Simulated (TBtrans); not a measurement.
# Eigenchannels: C₄ chain between two Bi chains

The transmission of a C₄ chain between two Bi chains is taken apart here into eigenchannels, independent ways through the junction (LDA in SIESTA and TBtrans, DZP basis). They are numbered by size at each energy, so that one number can stand for different waves at different energies. Spin–orbit coupling is left out, which changes the bands of Bi strongly. Both spins are treated alike.

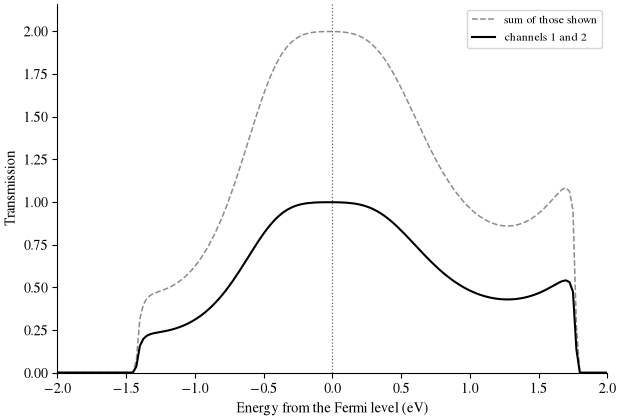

At the Fermi level channel 1, channel 2 and channel 3 pass 1.00, 1.00 and 0.00 of an electron wave for each spin. In this window channel 2 passes more than a tenth only between −1.40 and 1.77 eV. The leads are straight, evenly spaced chains, which a free chain of such atoms needn't be.

Unless a measurement is named, the values are calculated.

Cost of the run (TBtrans, transmission, LDA, Bi5C2, 14 atoms, k-mesh 1×1×2, basis DZP, transverse mesh 1×1): 2.2 s of wall time on 2 MPI ranks of Arm Neoverse V2, shared host. The earlier runs whose files it reads are not counted.
